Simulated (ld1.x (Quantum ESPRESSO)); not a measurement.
**Pseudopotential generation for Fr**

System: francium (Fr, Z = 87), core [Xe] 4f14 5d10, reference valence 6s2 6p6 6d0 7s0 7p0 (an ion of charge +1), valence charge 9.
Method: ultrasoft potential, PBEsol, scalar-relativistic, made with ld1.x (Quantum ESPRESSO) 7.5.

## The input
```
 &input
   title='Fr', zed=87., rel=1, dft='PBESOL', iswitch=3,
   config='[Rn] 6d0 7s0 7p0',
   nld=3, rlderiv=5.10, eminld=-4.0, emaxld=5.0, deld=0.02
 /
 &inputp
   pseudotype=3, tm=.true., lloc=-1, rcloc=3.15,
   nlcc=.true.,
   file_pseudopw='Fr.UPF', file_wfcaegen='ae.wfc', file_wfcncgen='nc.wfc', file_beta='beta', file_chi='chi', file_wfcusgen='us.wfc'
 /
6
6S  1  0   2.00   0.00  2.25  2.45  0.0
7S  2  0   0.00   0.00  2.25  2.45  0.0
6P  2  1   6.00   0.00  2.85  3.15  0.0
7P  3  1   0.00   0.00  2.85  3.15  0.0
6D  3  2   0.00   0.00  3.45  4.70  0.0
6D  3  2   0.00   0.20  3.45  4.70  0.0
 &test
   configts(1)='6s2 6p6 6d0 7s0 7p0'
 /
```

## Input of the test run
```
 &input
   title='Fr', zed=87., rel=1, dft='PBESOL', iswitch=2,
   config='[Rn] 6d0 7s0 7p0'
 /
 &test
   file_pseudo='Fr.UPF', nconf=8,
   configts(1)='6s2 6p6 6d0 7s0 7p0',
   configts(2)='6s2 6p6 6d0 7s1 7p0',
   configts(3)='6s2 6p6 6d0 7s0.5 7p0',
   configts(4)='6s2 6p6 6d0 7s0 7p1',
   configts(5)='6s2 6p6 6d1 7s0 7p0',
   configts(6)='6s2 6p6 6d0.5 7s0.5 7p0',
   configts(7)='6s1 6p6 6d0 7s1 7p0',
   configts(8)='6s2 6p5 6d0 7s1 7p0'
 /
```

Hardware: 1 CPU thread, shared host.

Command:
```bash
ld1.x < Fr.in > Fr.out
```

## The program's output
```
     Program LD1 v.7.5
     --------------------------- All-electron run ----------------------------

     Fr
     scalar relativistic calculation

     atomic number is 87.00
     dft =PBESOL   lsd =0 sic =0 latt =0  beta=0.20 tr2=1.0E-14
     Exchange-correlation= PBESOL
                           (   1   4  10   8   0   0   0)
     mesh =1287 r(mesh) = 100.39294 a.u. xmin = -7.00 dx = 0.01250
     1 Ry =  13.60569312 eV, c = 137.03599908

     n l     nl                  e(Ry)          e(Ha)          e(eV)
     1 0     1S 1( 2.00)     -7452.1741     -3726.0871   -101391.9946
     2 0     2S 1( 2.00)     -1363.6161      -681.8081    -18552.9426
     2 1     2P 1( 6.00)     -1152.3328      -576.1664    -15678.2860
     3 0     3S 1( 2.00)      -336.6442      -168.3221     -4580.2782
     3 1     3P 1( 6.00)      -277.1304      -138.5652     -3770.5511
     4 0     4S 1( 2.00)       -81.7150       -40.8575     -1111.7899
     4 1     4P 1( 6.00)       -62.2441       -31.1220      -846.8740
     3 2     3D 1(10.00)      -221.1487      -110.5743     -3008.8810
     5 0     5S 1( 2.00)       -16.6909        -8.3455      -227.0913
     5 1     5P 1( 6.00)       -10.9368        -5.4684      -148.8028
     4 2     4D 1(10.00)       -41.1950       -20.5975      -560.4871
     6 0     6S 1( 2.00)        -2.4853        -1.2426       -33.8138
     5 2     5D 1(10.00)        -4.6237        -2.3119       -62.9089
     4 3     4F 1(14.00)       -18.3401        -9.1701      -249.5302
     6 1     6P 1( 6.00)        -1.2824        -0.6412       -17.4476
     6 2     6D 1( 0.00)        -0.2934        -0.1467        -3.9914
     7 0     7S 1( 0.00)        -0.4290        -0.2145        -5.8372
     7 1     7P 1( 0.00)        -0.2393        -0.1197        -3.2564

     final scf error:  5.5E-16 reached in  24 iterations

     Etot =  -48504.550557 Ry,  -24252.275278 Ha, -659938.029944 eV

     Ekin =   55887.498431 Ry,   27943.749216 Ha,  760388.153069 eV
     Encl = -121864.504084 Ry,  -60932.252042 Ha,-1658051.045155 eV
     Eh   =   18315.697895 Ry,    9157.848947 Ha,  249197.764891 eV
     Exc  =    -843.242799 Ry,    -421.621399 Ha,  -11472.902749 eV

     normalization and overlap integrals

     s(1S/1S) =  1.000000  <r> =   0.0148  <r2> =    0.0003  r(max) =   0.0090
     s(2S/2S) =  1.000000  <r> =   0.0622  <r2> =    0.0046  r(max) =   0.0528
     s(2P/2P) =  1.000000  <r> =   0.0572  <r2> =    0.0040  r(max) =   0.0443
     s(3S/3S) =  1.000000  <r> =   0.1605  <r2> =    0.0295  r(max) =   0.1491
     s(3P/3P) =  1.000000  <r> =   0.1635  <r2> =    0.0310  r(max) =   0.1491
     s(4S/4S) =  1.000000  <r> =   0.3502  <r2> =    0.1383  r(max) =   0.3317
     s(4P/4P) =  1.000000  <r> =   0.3752  <r2> =    0.1598  r(max) =   0.3531
     s(3D/3D) =  1.000000  <r> =   0.1484  <r2> =    0.0258  r(max) =   0.1220
     s(5S/5S) =  1.000000  <r> =   0.7495  <r2> =    0.6281  r(max) =   0.7023
     s(5P/5P) =  1.000000  <r> =   0.8475  <r2> =    0.8070  r(max) =   0.7859
     s(4D/4D) =  1.000000  <r> =   0.3915  <r2> =    0.1765  r(max) =   0.3576
     s(6S/6S) =  1.000000  <r> =   1.7587  <r2> =    3.4672  r(max) =   1.5826
     s(5D/5D) =  1.000000  <r> =   1.0344  <r2> =    1.2221  r(max) =   0.9018
     s(4F/4F) =  1.000000  <r> =   0.3972  <r2> =    0.1864  r(max) =   0.3156
     s(6P/6P) =  1.000000  <r> =   2.2330  <r2> =    5.6390  r(max) =   1.9330
     s(6D/6D) =  1.000000  <r> =   4.1411  <r2> =   20.1366  r(max) =   3.2271
     s(7S/7S) =  1.000000  <r> =   4.6519  <r2> =   24.2790  r(max) =   4.1437
     s(7P/7P) =  1.000000  <r> =   6.3866  <r2> =   46.0103  r(max) =   5.5934

     ------------------------ End of All-electron run ------------------------

     --------------------- Generating US pseudopotential ---------------------

      Generating local potential from pseudized AE potential:
      Matching radius rcloc =   3.1500

      Local pseudo, rcloc= 3.187 Estimated cut-off energy=     2.37 Ry

      Computing core charge for nlcc:

       r > 1.40 : true rho core
       r < 1.40 : rho core = a sin(br)/r    a=  10.81  b=   1.93

      Integrated core pseudo-charge :  10.12

      Wfc   6S  rcut= 2.246  Using Troullier-Martins method
      Wfc-us  6S rcutus= 2.421  Estimated cut-off energy=     9.04 Ry

      Wfc   7S  rcut= 2.246  Using Troullier-Martins method
      Wfc-us  7S rcutus= 2.421  Estimated cut-off energy=    17.09 Ry

      Wfc   6P  rcut= 2.884  Using Troullier-Martins method
      Wfc-us  6P rcutus= 3.187  Estimated cut-off energy=     8.27 Ry

      Wfc   7P  rcut= 2.884  Using Troullier-Martins method
      Wfc-us  7P rcutus= 3.187  Estimated cut-off energy=    14.87 Ry

      Wfc   6D  rcut= 3.435  Using Troullier-Martins method
      Wfc-us  6D rcutus= 4.755  Estimated cut-off energy=     5.10 Ry

      Wfc   6D  rcut= 3.435  Using Troullier-Martins method
      Wfc-us  6D rcutus= 4.755  Estimated cut-off energy=     8.95 Ry

     ------------------- End of pseudopotential generation -------------------

     --------------------------- All-electron run ----------------------------

     Fr
     scalar relativistic calculation

     atomic number is 87.00
     dft =PBESOL   lsd =0 sic =0 latt =0  beta=0.20 tr2=1.0E-14
     Exchange-correlation= PBESOL
                           (   1   4  10   8   0   0   0)
     mesh =1287 r(mesh) = 100.39294 a.u. xmin = -7.00 dx = 0.01250
     1 Ry =  13.60569312 eV, c = 137.03599908

     n l     nl                  e(Ry)          e(Ha)          e(eV)
     1 0     1S 1( 2.00)     -7452.1741     -3726.0871   -101391.9946
     2 0     2S 1( 2.00)     -1363.6161      -681.8081    -18552.9426
     2 1     2P 1( 6.00)     -1152.3328      -576.1664    -15678.2860
     3 0     3S 1( 2.00)      -336.6442      -168.3221     -4580.2782
     3 1     3P 1( 6.00)      -277.1304      -138.5652     -3770.5511
     4 0     4S 1( 2.00)       -81.7150       -40.8575     -1111.7899
     4 1     4P 1( 6.00)       -62.2441       -31.1220      -846.8740
     3 2     3D 1(10.00)      -221.1487      -110.5743     -3008.8810
     5 0     5S 1( 2.00)       -16.6909        -8.3455      -227.0913
     5 1     5P 1( 6.00)       -10.9368        -5.4684      -148.8028
     4 2     4D 1(10.00)       -41.1950       -20.5975      -560.4871
     6 0     6S 1( 2.00)        -2.4853        -1.2426       -33.8138
     5 2     5D 1(10.00)        -4.6237        -2.3119       -62.9089
     4 3     4F 1(14.00)       -18.3401        -9.1701      -249.5302
     6 1     6P 1( 6.00)        -1.2824        -0.6412       -17.4476
     6 2     6D 1( 0.00)        -0.2934        -0.1467        -3.9914
     7 0     7S 1( 0.00)        -0.4290        -0.2145        -5.8372
     7 1     7P 1( 0.00)        -0.2393        -0.1197        -3.2564

     final scf error:  5.5E-16 reached in  24 iterations

     Etot =  -48504.550557 Ry,  -24252.275278 Ha, -659938.029944 eV

     Ekin =   55887.498431 Ry,   27943.749216 Ha,  760388.153069 eV
     Encl = -121864.504084 Ry,  -60932.252042 Ha,-1658051.045155 eV
     Eh   =   18315.697895 Ry,    9157.848947 Ha,  249197.764891 eV
     Exc  =    -843.242799 Ry,    -421.621399 Ha,  -11472.902749 eV

     normalization and overlap integrals

     s(1S/1S) =  1.000000  <r> =   0.0148  <r2> =    0.0003  r(max) =   0.0090
     s(2S/2S) =  1.000000  <r> =   0.0622  <r2> =    0.0046  r(max) =   0.0528
     s(2P/2P) =  1.000000  <r> =   0.0572  <r2> =    0.0040  r(max) =   0.0443
     s(3S/3S) =  1.000000  <r> =   0.1605  <r2> =    0.0295  r(max) =   0.1491
     s(3P/3P) =  1.000000  <r> =   0.1635  <r2> =    0.0310  r(max) =   0.1491
     s(4S/4S) =  1.000000  <r> =   0.3502  <r2> =    0.1383  r(max) =   0.3317
     s(4P/4P) =  1.000000  <r> =   0.3752  <r2> =    0.1598  r(max) =   0.3531
     s(3D/3D) =  1.000000  <r> =   0.1484  <r2> =    0.0258  r(max) =   0.1220
     s(5S/5S) =  1.000000  <r> =   0.7495  <r2> =    0.6281  r(max) =   0.7023
     s(5P/5P) =  1.000000  <r> =   0.8475  <r2> =    0.8070  r(max) =   0.7859
     s(4D/4D) =  1.000000  <r> =   0.3915  <r2> =    0.1765  r(max) =   0.3576
     s(6S/6S) =  1.000000  <r> =   1.7587  <r2> =    3.4672  r(max) =   1.5826
     s(5D/5D) =  1.000000  <r> =   1.0344  <r2> =    1.2221  r(max) =   0.9018
     s(4F/4F) =  1.000000  <r> =   0.3972  <r2> =    0.1864  r(max) =   0.3156
     s(6P/6P) =  1.000000  <r> =   2.2330  <r2> =    5.6390  r(max) =   1.9330
     s(6D/6D) =  1.000000  <r> =   4.1411  <r2> =   20.1366  r(max) =   3.2271
     s(7S/7S) =  1.000000  <r> =   4.6519  <r2> =   24.2790  r(max) =   4.1437
     s(7P/7P) =  1.000000  <r> =   6.3866  <r2> =   46.0103  r(max) =   5.5934

     ------------------------ End of All-electron run ------------------------

     Computing logarithmic derivative in   5.09297
     Computing logarithmic derivative in   5.09297
     Computing the partial wave expansion
     R is outside the sphere for l=    0 j= 0.00
     R is outside the sphere for l=    0 j= 0.00
     R is outside the sphere for l=    1 j= 0.00
     R is outside the sphere for l=    1 j= 0.00
     R is outside the sphere for l=    2 j= 0.00
     R is outside the sphere for l=    2 j= 0.00

     ---------------------- Testing the pseudopotential ----------------------

     Fr
     scalar relativistic calculation

     atomic number is 87.00   valence charge is  9.00
     dft =PBESOL   lsd =0 sic =0 latt =0  beta=0.20 tr2=1.0E-14
     mesh =1287 r(mesh) = 100.39294 xmin = -7.00 dx = 0.01250

     n l     nl             e AE (Ry)        e PS (Ry)    De AE-PS (Ry)
     1 0     6S   1( 2.00)       -2.48527       -2.48527       -0.00000
     2 1     6P   1( 6.00)       -1.28238       -1.28237       -0.00000
     3 2     6D   1( 0.00)       -0.29336       -0.29336       -0.00000
     2 0     7S   1( 0.00)       -0.42902       -0.36514       -0.06388  !
     3 1     7P   1( 0.00)       -0.23934       -0.20995       -0.02940  !

     eps = 5.9E-15  iter = 87

     Etot =  -48504.550557 Ry,  -24252.275278 Ha, -659938.029944 eV
     Etotps =   -53.079729 Ry,     -26.539864 Ha,    -722.186501 eV

     Ekin =      11.369796 Ry,       5.684898 Ha,     154.693954 eV
     Encl =     -66.407600 Ry,     -33.203800 Ha,    -903.521428 eV
     Ehrt =      27.309558 Ry,      13.654779 Ha,     371.565471 eV
     Ecxc =     -21.849272 Ry,     -10.924636 Ha,    -297.274487 eV
     (Ecc =     -14.305358 Ry,      -7.152679 Ha,    -194.634314 eV)
     Epseu=      -3.502211 Ry,      -1.751106 Ha,     -47.650012 eV

     ---------------------- End of pseudopotential test ----------------------
```

## Output of the test run (extracts)
```
     ---------------------- Testing the pseudopotential ----------------------

     Fr
     scalar relativistic calculation

     atomic number is 87.00   valence charge is  9.00
     dft =PBESOL   lsd =0 sic =0 latt =0  beta=0.20 tr2=1.0E-14
     mesh =1287 r(mesh) = 100.39294 xmin = -7.00 dx = 0.01250

     n l     nl             e AE (Ry)        e PS (Ry)    De AE-PS (Ry)
     1 0     6S   1( 2.00)       -2.48527       -2.48527       -0.00000
     2 1     6P   1( 6.00)       -1.28238       -1.28237       -0.00000
     3 2     6D   1( 0.00)       -0.29336       -0.29336       -0.00000
     2 0     7S   1( 0.00)       -0.42902       -0.36514       -0.06388  !
     3 1     7P   1( 0.00)       -0.23934       -0.20995       -0.02940  !

     eps = 6.3E-15  iter = 14

     Etot =  -48504.550557 Ry,  -24252.275278 Ha, -659938.029943 eV
     Etotps =   -53.079729 Ry,     -26.539864 Ha,    -722.186504 eV

     Ekin =      11.369798 Ry,       5.684899 Ha,     154.693982 eV
     Encl =     -66.407600 Ry,     -33.203800 Ha,    -903.521420 eV
     Ehrt =      27.309558 Ry,      13.654779 Ha,     371.565466 eV
     Ecxc =     -21.849272 Ry,     -10.924636 Ha,    -297.274486 eV
     (Ecc =     -14.305358 Ry,      -7.152679 Ha,    -194.634314 eV)
     Epseu=      -3.502214 Ry,      -1.751107 Ha,     -47.650045 eV

     ---------------------- End of pseudopotential test ----------------------

     ---------------------- Testing the pseudopotential ----------------------

     Fr
     scalar relativistic calculation

     atomic number is 87.00   valence charge is  9.00
     dft =PBESOL   lsd =0 sic =0 latt =0  beta=0.20 tr2=1.0E-14
     mesh =1287 r(mesh) = 100.39294 xmin = -7.00 dx = 0.01250

     n l     nl             e AE (Ry)        e PS (Ry)    De AE-PS (Ry)
     1 0     6S   1( 2.00)       -2.09711       -2.15543        0.05832  !
     2 1     6P   1( 6.00)       -0.89992       -0.95433        0.05441  !
     3 2     6D   1( 0.00)       -0.01515       -0.01970        0.00455
     2 0     7S   1( 1.00)       -0.15946       -0.14401       -0.01545  !
     3 1     7P   1( 0.00)       -0.04267       -0.04769        0.00502  !

     eps = 8.7E-15  iter = 66

     Etot =  -48504.842411 Ry,  -24252.421205 Ha, -659942.000822 eV
     Etotps =   -53.336317 Ry,     -26.668158 Ha,    -725.677558 eV
     dEtot_ae =      -0.291854 Ry
     dEtot_ps =      -0.256588 Ry,   Delta E=      -0.035267 Ry

     Ekin =      12.365155 Ry,       6.182577 Ha,     168.236503 eV
     Encl =     -69.329444 Ry,     -34.664722 Ha,    -943.275143 eV
     Ehrt =      30.087170 Ry,      15.043585 Ha,     409.356798 eV
     Ecxc =     -21.998990 Ry,     -10.999495 Ha,    -299.311512 eV
     (Ecc =     -14.305358 Ry,      -7.152679 Ha,    -194.634314 eV)
     Epseu=      -4.460207 Ry,      -2.230103 Ha,     -60.684203 eV

     ---------------------- End of pseudopotential test ----------------------

     ---------------------- Testing the pseudopotential ----------------------

     Fr
     scalar relativistic calculation

     atomic number is 87.00   valence charge is  9.00
     dft =PBESOL   lsd =0 sic =0 latt =0  beta=0.20 tr2=1.0E-14
     mesh =1287 r(mesh) = 100.39294 xmin = -7.00 dx = 0.01250

     n l     nl             e AE (Ry)        e PS (Ry)    De AE-PS (Ry)
     1 0     6S   1( 2.00)       -2.27944       -2.31541        0.03597  !
     2 1     6P   1( 6.00)       -1.08030       -1.11406        0.03377  !
     3 2     6D   1( 0.00)       -0.14272       -0.16043        0.01770  !
     2 0     7S   1( 0.50)       -0.28960       -0.25557       -0.03403  !
     3 1     7P   1( 0.00)       -0.14168       -0.13557       -0.00611  !

     eps = 9.9E-16  iter = 70

     Etot =  -48504.730647 Ry,  -24252.365323 Ha, -659940.480193 eV
     Etotps =   -53.236555 Ry,     -26.618277 Ha,    -724.320227 eV
     dEtot_ae =      -0.180090 Ry
     dEtot_ps =      -0.156826 Ry,   Delta E=      -0.023264 Ry

     Ekin =      12.171587 Ry,       6.085794 Ha,     165.602880 eV
     Encl =     -67.893512 Ry,     -33.946756 Ha,    -923.738285 eV
     Ehrt =      28.698270 Ry,      14.349135 Ha,     390.459851 eV
     Ecxc =     -21.919375 Ry,     -10.959687 Ha,    -298.228283 eV
     (Ecc =     -14.305358 Ry,      -7.152679 Ha,    -194.634314 eV)
     Epseu=      -4.293525 Ry,      -2.146763 Ha,     -58.416390 eV

     ---------------------- End of pseudopotential test ----------------------
```

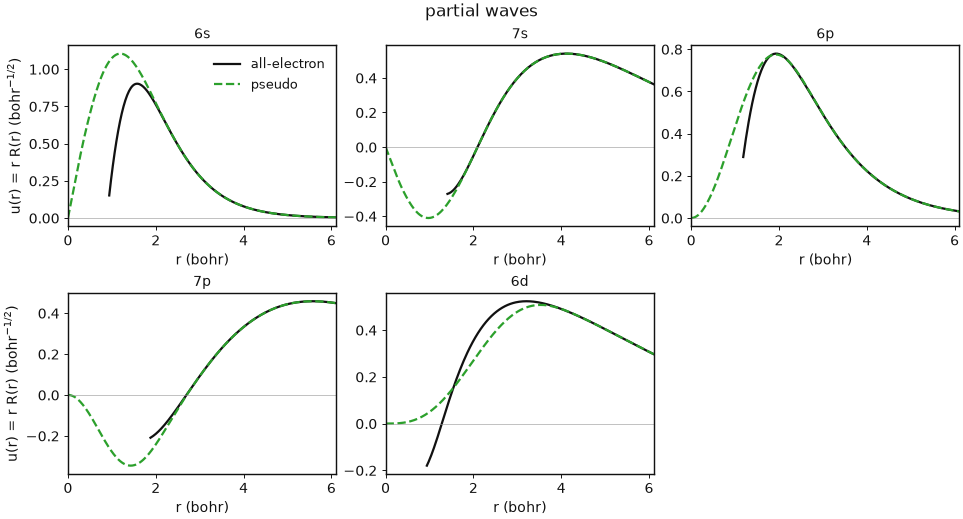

Fig. 1: Pseudo-waves (dashed) against the all-electron radial functions (solid). The innermost oscillations of some all-electron curves aren't drawn. Reference configuration 6s2 6p6 6d0 7s0 7p0.

- Matching radii: 6s at 2.45 bohr; 7s at 2.45 bohr; 6p at 3.15 bohr; 7p at 3.15 bohr; 6d at 4.70 bohr. The curves merge smoothly, so the plot gives these only roughly.
- Nodes of the pseudo-waves: 6s has no node; 7s has a node at about 2.1 bohr; 6p has no node; 7p has a node at about 2.7 bohr; 6d has no node. A node in 7s and 7p is allowed, since a lower shell of the same l is also in the valence. The potential isn't sound: its overlap operator has a negative eigenvalue, -0.53. In the spherical-Bessel test 6s stands at −3.039 Ry at the top cutoff of 400 Ry against −2.485 Ry all-electron; 6p stands at −1.799 Ry at the top cutoff of 400 Ry against −1.282 Ry all-electron. No cutoff can be given, and the search for ghost states has no verdict. The d channel couldn't be tested for ghost states or cutoffs, since the overlap operator isn't positive definite there.

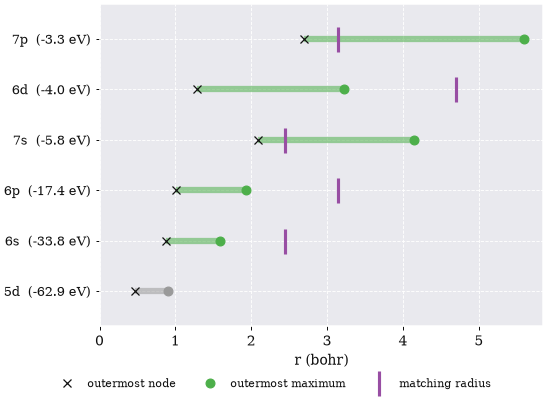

Fig. 2: Outer shells of the all-electron reference atom: each bar runs from the outermost node (or the nucleus) to the outermost maximum of u(r); the tick is the radius chosen for the pseudo-wave. Shells without a tick have no pseudo-wave of their own. Levels, nodes and maxima are from ld1.x, scalar-relativistic.

- Radii against the shells: 6s: 2.45 bohr, outside the maximum; 6p: 3.15 bohr, outside the maximum; 7s: 2.45 bohr, between node and maximum; 6d: 4.70 bohr, outside the maximum; 7p: 3.15 bohr, between node and maximum.

## Summary

- outcome: generated, but the overlap operator is not positive, so unusable; the Bessel test doesn't meet the 6s level
- configuration tests: test run stopped at test 3 of 7 (negative rho)
- lowest eigenvalue of the overlap operator S in a Bessel basis (separate test): -0.53 (d channel); it is negative, so in a basis up to 400 Ry S is not positive definite
- largest excitation error among the tests solved: -480 meV (all-electron minus pseudo) for 6s2 6p6 6d0 7s1 7p0
- range over which the phases arctan(r u′/u) at the test radius agree within 0.05 rad (a looser test near the poles than one of phase shifts): s: not judged, since its reference level lies on a steep step; p: not judged, since its reference level lies on a steep step; d: between about -2.2 and 0.6 Ry
- wall time: 1.6 s

## Remarks

An excitation error of 480 meV in its own tests makes this a poorly transferable potential. In the reference test the empty 7s level comes out at −0.365 Ry against −0.429 Ry all-electron. In the spherical-Bessel test 6s stands at −3.039 Ry at the top cutoff of 400 Ry against −2.485 Ry all-electron; 6p stands at −1.799 Ry at the top cutoff of 400 Ry against −1.282 Ry all-electron. No cutoff can be given, and the search for ghost states has no verdict. The d channel couldn't be tested for ghost states or cutoffs, since the overlap operator isn't positive definite there.
